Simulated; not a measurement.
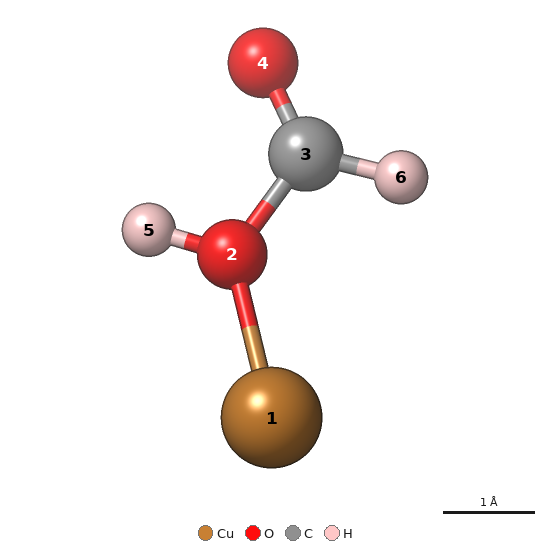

Orthographic view. Atoms fade into the background with distance from the viewer. Charge +1, singlet. The geometry was computed by an optimisation with PBE0-D4/def2-TZVP.

Give the geometry as a Z-matrix, atoms in numerical order, with these reference atoms: 2 to 1; 3 to 2, 1; 4 to 3, 2, 1; 5 to 2, 3, 4; 6 to 3, 4, 2.

```
Cu 
O    1   1.961
C    2   1.413   1   131.8
O    3   1.169   2   120.7   1  -179.2
H    2   0.974   3   107.0   4     0.1
H    3   1.096   4   129.4   2   180.0
```

Time and hardware: the PBE0-D4/def2-TZVP relaxation behind this (6 atoms in its input) needed 18 s on 4 threads (processor not recorded). The program was a development build.
